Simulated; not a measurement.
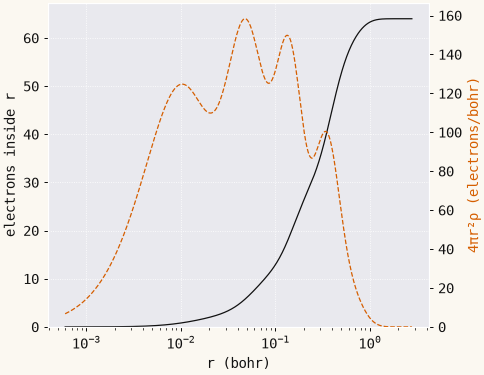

System: the polonium ion Po²⁰⁺, configuration [Kr] 4d10 4f14 5s2 5p2 (5p1/2: 2). All numbers are computed, not measured: Dirac Kohn-Sham, PBE, spin-unpolarised, spherical densities, finite nucleus (the in-house radial solver).

The plot shows the number of electrons inside radius r (solid) and the radial density 4πr²ρ (dashed).

Describe it and give its main numbers.

Answer. The count levels off at 64 electrons. Half of them lie within 0.263 bohr, 90 % within 0.609 bohr and 99 % within 1.02 bohr. The radial density has minima at 0.0207, 0.0852 and 0.243 bohr, where the count stands at 2.1, 11.0 and 30.2; these part the shells that the density resolves.

Run time: the run behind this took 0.14 s of wall time on one thread (processor not recorded).
